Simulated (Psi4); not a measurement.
# GeSiH$_{4}$F: single-point calculation (part 1 of 2)

- system: GeSiH$_{4}$F, multiplicity 2, SMILES F[SiH][GeH3]
- method: PBE/def2-SVP, UKS, dispersion D3(BJ) (Psi4 1.11)

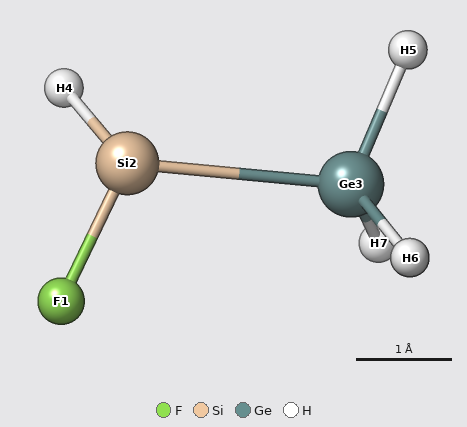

The structure as given in the input (ball-and-stick view, seen at an oblique angle; atoms are numbered from 1 in the order of the input). Sticks mark near contacts. Bond lengths as drawn: F–Si 1.61 Å, Ge–H 1.31 to 1.54 Å, Ge–Si 2.39 Å and H–Si 1.49 Å.

**Key numbers**

| quantity | value |
| --- | --- |
| outcome | converged |
| total energy | −2467.715126 hartree |
| dispersion energy | −0.004725 hartree |
| basis functions | 84 |
| ⟨S²⟩ | 0.752 |
| dipole moment | 1.07 D |
| hardware | 1 thread of Intel Xeon @ 2.50GHz (Skylake/Cascade Lake), 189 GiB of memory available, shared host |
| wall time | 32 s |
| peak memory | 0.53 GiB |

**Input file (input.in)**
```
memory 1600 mb

molecule system {
  0 2
  F
  Si 1 r2
  Ge 2 r3 1 a3
  H 2 r4 1 a4 3 d4
  H 3 r5 2 a5 4 d5
  H 3 r6 5 a6 2 d6
  H 3 r7 6 a7 5 d7

  r2 = 1.610023
  r3 = 2.386059
  a3 = 110.0784
  r4 = 1.494217
  a4 = 106.57085
  d4 = 122.94736
  r5 = 1.537508
  a5 = 107.63883
  d5 = 58.9841
  r6 = 1.5353
  a6 = 108.97971
  d6 = -119.18793
  r7 = 1.3089
  a7 = 108.95416
  d7 = 118.918
  symmetry c1
}

set basis def2-SVP
set reference uks

set reference uhf
set stability_analysis follow
set max_attempts 5
energy('scf')
set reference uks
set stability_analysis none
set guess read
set guess_mix false

e = energy('pbe-d3bj2b')
print_variables()
```

Command:
```bash
psi4 -n 1 input.in input.out
```

**Output**
```
Psi4 1.11 release

   => Loading Basis Set <=

    Name: DEF2-SVP
    Role: ORBITAL
    Keyword: BASIS

         ---------------------------------------------------------
                                   SCF
                              UHF Reference
                        1 Threads,   1525 MiB Core
         ---------------------------------------------------------

  ==> Geometry <==

    Molecular point group: c1
    Full point group: C1

    Geometry (in Angstrom), charge = 0, multiplicity = 2:

       Center              X                  Y                   Z               Mass
    ------------   -----------------  -----------------  -----------------  -----------------
         F           -0.007983595662     1.384759648219    -1.878583621485    18.998403162730
         SI          -0.007983595662     1.384759648219    -0.268560621485    27.976926534650
         GE          -0.007983595662    -0.856283614420     0.550586890542    73.921177761000
         H            1.193842024062     2.163665439599     0.157591218847     1.007825032230
         H            0.042187173556    -0.791133533285     2.085894420292     1.007825032230
         H           -1.298365293794    -1.569880867216     0.122988803634     1.007825032230
         H            1.020030935683    -1.541095407242     0.117645622291     1.007825032230

  Running in c1 symmetry.

  Rotational constants: A =      0.58839  B =      0.07332  C =      0.06726 [cm^-1]
  Rotational constants: A =  17639.53709  B =   2197.93112  C =   2016.37182 [MHz]
  Nuclear repulsion =  245.539269762035389

  Charge       = 0
  Multiplicity = 2
  Electrons    = 59
  Nalpha       = 30
  Nbeta        = 29

  ==> Algorithm <==

  SCF Algorithm Type is DF.
  DIIS enabled.
  MOM disabled.
  Fractional occupation disabled.
  Guess Type is SAD.
  Energy threshold   = 1.00e-06
  Density threshold  = 1.00e-06
  Integral threshold = 1.00e-12

  ==> Primary Basis <==

  Basis Set: DEF2-SVP
    Blend: DEF2-SVP
    Number of shells: 38
    Number of basis functions: 84
    Number of Cartesian functions: 89
    Spherical Harmonics?: true
    Max angular momentum: 2

   => Loading Basis Set <=

    Name: (DEF2-SVP AUX)
    Role: JKFIT
    Keyword: DF_BASIS_SCF

  ==> Integral Setup <==

  DFHelper Memory: AOs need 0.031 GiB; user supplied 1.118 GiB.
  SCF_SUBTYPE=INCORE selected. In-core MEM_DF algorithm will be used.
  Using in-core AOs.

  ==> MemDFJK: Density-Fitted J/K Matrices <==

    J tasked:                   Yes
    K tasked:                   Yes
    wK tasked:                   No
    Memory [MiB]:              1144
    Algorithm:                 Core
    Schwarz Cutoff:           1E-12
    Mask sparsity (%):       4.7619
    Fitting Condition:        1E-10

   => Auxiliary Basis Set <=

  Basis Set: (DEF2-SVP AUX)
    Blend: DEF2-UNIVERSAL-JKFIT
    Number of shells: 147
    Number of basis functions: 543
    Number of Cartesian functions: 699
    Spherical Harmonics?: true
    Max angular momentum: 5

  Minimum eigenvalue in the overlap matrix is 6.1976766874E-03.
  Reciprocal condition number of the overlap matrix is 1.4327502684E-03.
    Using symmetric orthogonalization.

  ==> Pre-Iterations <==

  SCF Guess: Superposition of Atomic Densities via on-the-fly atomic UHF (no occupation information).

   -------------------------
    Irrep   Nso     Nmo
   -------------------------
     A         84      84
   -------------------------
    Total      84      84
   -------------------------

  ==> Iterations <==

                           Total Energy        Delta E     RMS |[F,P]|

   @DF-UHF iter SAD: -2461.30850076345405   -2.46131e+03   0.00000e+00
   @DF-UHF iter   1: -2464.41647270925068   -3.10797e+00   2.53494e-02 ADIIS/DIIS
   @DF-UHF iter   2: -2465.03693363371121   -6.20461e-01   2.17333e-02 ADIIS/DIIS
   @DF-UHF iter   3: -2465.60699386759507   -5.70060e-01   1.39405e-03 ADIIS/DIIS
   @DF-UHF iter   4: -2465.61260486616720   -5.61100e-03   2.77351e-04 ADIIS/DIIS
   @DF-UHF iter   5: -2465.61312755294784   -5.22687e-04   1.09489e-04 ADIIS/DIIS
   @DF-UHF iter   6: -2465.61321913088523   -9.15779e-05   4.13021e-05 DIIS
   @DF-UHF iter   7: -2465.61324397335238   -2.48425e-05   1.70972e-05 DIIS
   @DF-UHF iter   8: -2465.61325140258896   -7.42924e-06   6.44380e-06 DIIS
   @DF-UHF iter   9: -2465.61325252278994   -1.12020e-06   1.84894e-06 DIIS
   @DF-UHF iter  10: -2465.61325260101012   -7.82202e-08   7.14840e-07 DIIS
  Energy and wave function converged.

    Wavefunction stable under totally symmetric rotations.
    Lowest totally symmetric eigenvalue: 0.162392
    Lowest UHF->UHF stability eigenvalues:
       A 0.162392

    Stability analysis over.

  ==> Post-Iterations <==

   @Spin Contamination Metric:   5.421400802E-03
   @S^2 Expected:                7.500000000E-01
   @S^2 Observed:                7.554214008E-01
   @S   Expected:                5.000000000E-01
   @S   Observed:                5.000000000E-01

    Orbital Energies [Eh]
    ---------------------

    Alpha Occupied:

       1A   -405.196920     2A    -68.807002     3A    -52.127830
       4A    -46.228975     5A    -46.228439     6A    -46.228132
       7A    -26.273811     8A     -7.185600     9A     -6.176165
      10A     -5.164364    11A     -5.163299    12A     -5.162436
      13A     -4.291416    14A     -4.283755    15A     -4.281802
      16A     -1.640055    17A     -1.636196    18A     -1.635665
      19A     -1.632955    20A     -1.632755    21A     -1.557115
      22A     -0.791151    23A     -0.738654    24A     -0.670582
      25A     -0.663226    26A     -0.601604    27A     -0.509391
      28A     -0.479177    29A     -0.430335    30A     -0.330698

    Alpha Virtual:

      31A      0.112210    32A      0.147761    33A      0.163428
      34A      0.197462    35A      0.210914    36A      0.245400
      37A      0.299649    38A      0.356321    39A      0.416964
      40A      0.431168    41A      0.441920    42A      0.484486
      43A      0.498007    44A      0.540494    45A      0.603779
      46A      0.629773    47A      0.650848    48A      0.659459
      49A      0.684441    50A      0.721382    51A      0.755424
      52A      0.767443    53A      0.827569    54A      0.928782
      55A      1.072326    56A      1.146745    57A      1.187088
      58A      1.283025    59A      1.559969    60A      1.573951
      61A      1.589231    62A      1.609836    63A      1.737233
      64A      1.754722    65A      1.811087    66A      1.843940
      67A      1.908319    68A      2.028077    69A      2.051716
      70A      2.071985    71A      2.168010    72A      2.214846
      73A      2.248155    74A      2.379863    75A      2.796567
      76A      2.815473    77A      2.999794    78A      3.077826
      79A      3.323658    80A      3.459932    81A      3.463235
      82A      3.539285    83A      3.557101    84A      3.931010

    Beta Occupied:

       1A   -405.196669     2A    -68.801344     3A    -52.127633
       4A    -46.228561     5A    -46.228373     6A    -46.227964
       7A    -26.270326     8A     -7.184963     9A     -6.167588
      10A     -5.164202    11A     -5.162211    12A     -5.161940
      13A     -4.280413    14A     -4.278287    15A     -4.270420
      16A     -1.639166    17A     -1.635946    18A     -1.635366
      19A     -1.632553    20A     -1.632454    21A     -1.548327
      22A     -0.774430    23A     -0.727094    24A     -0.660386
      25A     -0.643959    26A     -0.571163    27A     -0.504025
      28A     -0.479417    29A     -0.411692

    Beta Virtual:

      30A      0.041652    31A      0.125572    32A      0.162251
      33A      0.181646    34A      0.214910    35A      0.232096
      36A      0.252829    37A      0.313320    38A      0.372079
      39A      0.425821    40A      0.433186    41A      0.446695
      42A      0.508138    43A      0.531490    44A      0.566117
      45A      0.625553    46A      0.638709    47A      0.658283
      48A      0.665290    49A      0.702170    50A      0.758270
      51A      0.761814    52A      0.794640    53A      0.856347
      54A      0.948180    55A      1.080240    56A      1.151385
      57A      1.192140    58A      1.288685    59A      1.562978
      60A      1.584564    61A      1.593875    62A      1.610644
      63A      1.738731    64A      1.756107    65A      1.817683
      66A      1.850055    67A      1.908810    68A      2.031455
      69A      2.053617    70A      2.073054    71A      2.168821
      72A      2.215466    73A      2.249917    74A      2.385392
      75A      2.798337    76A      2.816734    77A      3.001601
      78A      3.078569    79A      3.325144    80A      3.464949
      81A      3.468382    82A      3.546779    83A      3.559057
      84A      3.935787

    Final Occupation by Irrep:
              A
    DOCC [    29 ]
    SOCC [     1 ]
    NA   [    30 ]
    NB   [    29 ]

  @DF-UHF Final Energy: -2465.61325260101012

   => Energetics <=

    Nuclear Repulsion Energy =            245.5392697620353886
    One-Electron Energy =               -3927.3086868628174670
    Two-Electron Energy =                1216.1561644997716485
    Total Energy =                      -2465.6132526010105721

  UHF NO Occupations:
  HONO-2 :   28  A 1.9998267
  HONO-1 :   29  A 1.9976705
  HONO-0 :   30  A 1.0000000
  LUNO+0 :   31  A 0.0023295
  LUNO+1 :   32  A 0.0001733
  LUNO+2 :   33  A 0.0000918
  LUNO+3 :   34  A 0.0000569

Computation Completed

Properties will be evaluated at   0.000000,   0.000000,   0.000000 [a0]

Properties computed using the SCF density matrix

 Multipole Moments:

 ------------------------------------------------------------------------------------
     Multipole            Electronic (a.u.)      Nuclear  (a.u.)        Total (a.u.)
 ------------------------------------------------------------------------------------

 L = 1.  Multiply by 2.5417464519 to convert [e a0] to [Debye]
 Dipole X            :         -0.9325997            0.9800064            0.0474067
 Dipole Y            :         -5.2784740            5.1210669           -0.1574072
 Dipole Z            :          1.6436875           -1.0661849            0.5775026
 Magnitude           :                                                    0.6004446

 ------------------------------------------------------------------------------------

	total time  =          9 seconds =       0.15 minutes

   => Loading Basis Set <=

    Name: DEF2-SVP
    Role: ORBITAL
    Keyword: BASIS

   => PBE-D3(BJ): Empirical Dispersion <=

        s6 =       1.000000
        s8 =       0.787500
        a1 =       0.428900
        a2 =       4.440700

         ---------------------------------------------------------
                                   SCF
                              UKS Reference
                        1 Threads,   1525 MiB Core
         ---------------------------------------------------------

  ==> Geometry <==

    Molecular point group: c1
    Full point group: C1

    Geometry (in Angstrom), charge = 0, multiplicity = 2:
```
